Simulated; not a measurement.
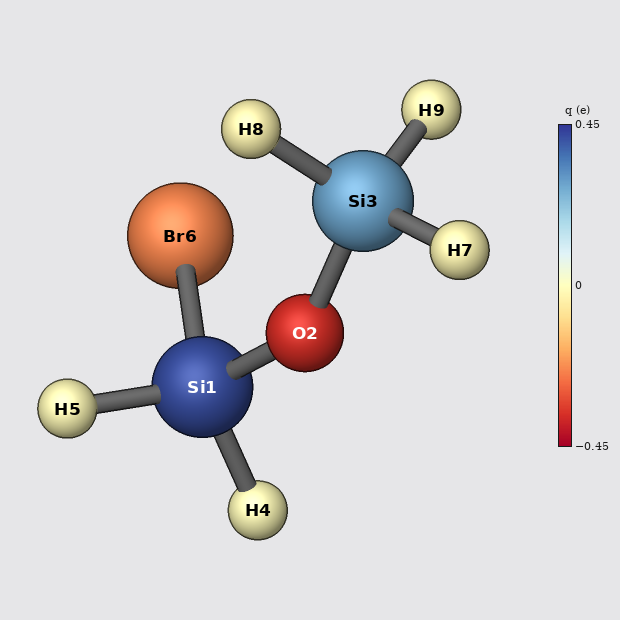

Atoms are coloured by their Mulliken charges. The computed structure is the end point of a PBE0-D4/def2-TZVP optimisation. Level of theory: RKS PBE0-D4/def2-TZVP.

Which atom carries the highest charge (most positive or least negative)?

Si1 (0.41 e).

And the lowest?

O2 (−0.36 e).

Give the Mulliken charges atom by atom.

```
atom  value (e)
 Si1       0.41
  O2      −0.36
 Si3       0.28
  H4      −0.01
  H5      −0.02
 Br6      −0.23
  H7      −0.02
  H8      −0.03
  H9      −0.02
```

Mulliken values depend strongly on the basis set and can even reverse the polarity of a bond.

The PBE0-D4/def2-TZVP relaxation behind this (9 atoms in its input) took 23 s of wall time on 8 threads of AMD EPYC 7B13. The host was shared with other jobs. The program was a development build.
